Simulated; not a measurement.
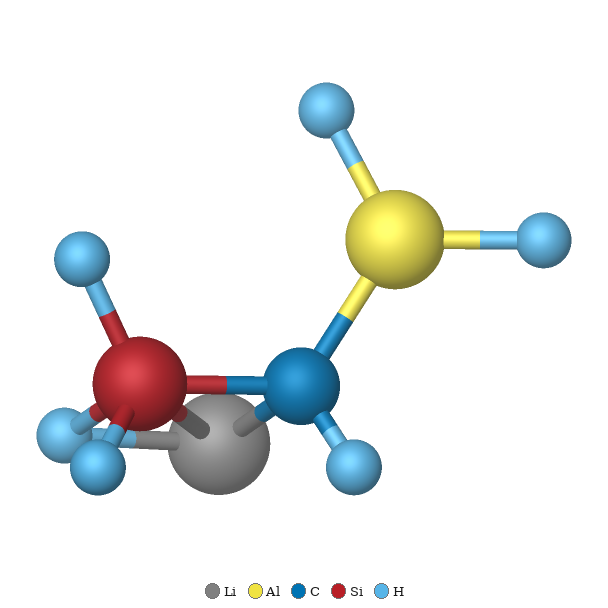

Computed geometry: PBE0-D4/def2-TZVP optimisation. No frequency run is at hand to confirm it as a minimum. Method: RKS PBE0-D4/def2-TZVP.

Computed properties:

The species is CH6AlLiSi.
- dipole moment: 5.54 D
- dispersion correction: −17.8 kJ/mol

The PBE0-D4/def2-TZVP run behind this (10 atoms in its input) needed 30 s of wall time on 2 threads of Arm Neoverse V1. The host was shared, so the time is rough. The program was a development build.
